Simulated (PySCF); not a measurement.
Run report: C$_{3}$H$_{4}$F$_{2}$S, NMR shielding calculation

- system: C$_{3}$H$_{4}$F$_{2}$S
- method: common gauge origin PBE0/pcSseg-1 NMR shielding, non-relativistic, gas phase (PySCF 2.14.0)

Some settings of this run were made unusual or wrong on purpose. The geometry comes from this level: GFN2-xTB.

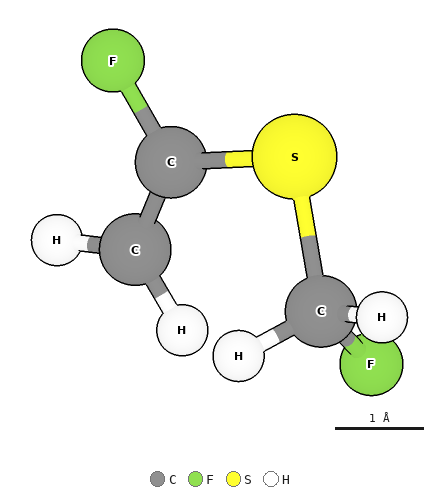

The structure as given in the input (ball-and-stick view, seen at a tilt). Bond lengths as drawn: C–C 1.32 Å, C–F 1.34 to 1.36 Å, C–H 1.07 to 1.09 Å and C–S 1.77 to 1.82 Å.

### Input
```
{"job": {"kind": "nmr", "xc": "PBE0", "basis": "pcSseg-1", "pop": true, "gauge": [0, 0, 0], "scf": {"max_cycle": 77}}, "charge": 0, "multiplicity": 1}
C     -1.500128    -0.272735    -0.147627
C     -0.905523     0.843549    -0.526286
F     -1.601088     1.978477    -0.688830
S      0.806555     1.110872    -0.891267
C      1.568596    -0.278253    -0.005368
F      1.399385    -1.464458    -0.648435
H     -0.972123    -1.200429    -0.051938
H     -2.556018    -0.273904     0.055179
H      1.129094    -0.369060     0.991198
H      2.640135    -0.069404     0.038006
```

The first line tells a small driver script what to run in PySCF; the rest is the geometry in Å.

Run on 1 CPU thread, shared host.

Command:
```bash
OMP_NUM_THREADS=1 python <driver script> task.json out
```

### What the program printed
```
final grid: 90072 points
cycle   1  E = -713.9625313477  dE =  7.762e-01  |g| = 6.609e-01  |ddm| = 2.863e+00
cycle   2  E = -713.8705453060  dE =  9.199e-02  |g| = 9.859e-01  |ddm| = 9.491e-01
cycle   3  E = -714.0408020229  dE = -1.703e-01  |g| = 7.004e-02  |ddm| = 6.053e-01
cycle   4  E = -714.0416976951  dE = -8.957e-04  |g| = 4.275e-02  |ddm| = 1.145e-01
cycle   5  E = -714.0421259758  dE = -4.283e-04  |g| = 1.085e-02  |ddm| = 4.309e-02
cycle   6  E = -714.0421490100  dE = -2.303e-05  |g| = 3.136e-03  |ddm| = 9.927e-03
cycle   7  E = -714.0421511202  dE = -2.110e-06  |g| = 7.515e-04  |ddm| = 2.767e-03
cycle   8  E = -714.0421512597  dE = -1.395e-07  |g| = 1.564e-04  |ddm| = 8.066e-04
cycle   9  E = -714.0421512642  dE = -4.494e-09  |g| = 7.008e-05  |ddm| = 1.525e-04
cycle  10  E = -714.0421512649  dE = -7.346e-10  |g| = 1.309e-05  |ddm| = 4.479e-05
converged SCF energy = -714.0421512649

GIAO shielding tensors (ppm)
atom      isotropic    diamagn.    paramagn.     s11        s22        s33       span
  0 C      126.481     392.512    -266.031     20.619    145.251    213.572    192.954
  1 C       77.963     501.296    -423.333    -28.261    102.626    159.524    187.786
  2 F      262.378     465.766    -203.388    184.439    282.971    319.725    135.286
  3 S      419.092    1143.986    -724.895    215.536    393.609    648.129    432.593
  4 C      139.091     426.377    -287.286     97.956    136.853    182.464     84.508
  5 F      408.770     524.267    -115.496    351.170    397.885    477.256    126.086
  6 H       58.194     142.962     -84.768     42.232     57.927     74.423     32.191
  7 H       27.996      -5.084      33.080      8.171     29.018     46.799     38.628
  8 H       62.777     155.468     -92.691     45.979     59.619     82.732     36.753
  9 H       24.763     -16.314      41.078     -1.063     13.877     61.476     62.539
```

### Outcome

```json
{"quantity": "outcome", "value": "converged"}
{"quantity": "total energy", "value": "−714.042151 hartree"}
{"quantity": "HOMO", "value": "−7.08 eV"}
{"quantity": "LUMO", "value": "−0.09 eV"}
{"quantity": "dipole moment", "value": "2.02 D"}
{"quantity": "isotropic shielding, C", "value": "78.0 to 139.1 ppm"}
{"quantity": "isotropic shielding, F", "value": "262.4 to 408.8 ppm"}
{"quantity": "isotropic shielding, S", "value": "419.1 ppm"}
{"quantity": "isotropic shielding, H", "value": "24.8 to 62.8 ppm"}
{"quantity": "wall time", "value": "6.1 s"}
{"quantity": "peak memory", "value": "0.67 GiB"}
```

Some settings of this run were drawn to be unusual or wrong; see gauge = [0, 0, 0]. It converged; results that depend on the unusual settings are not reference values.

Hardware: one thread of Arm Neoverse V2. The machine was shared with other jobs.
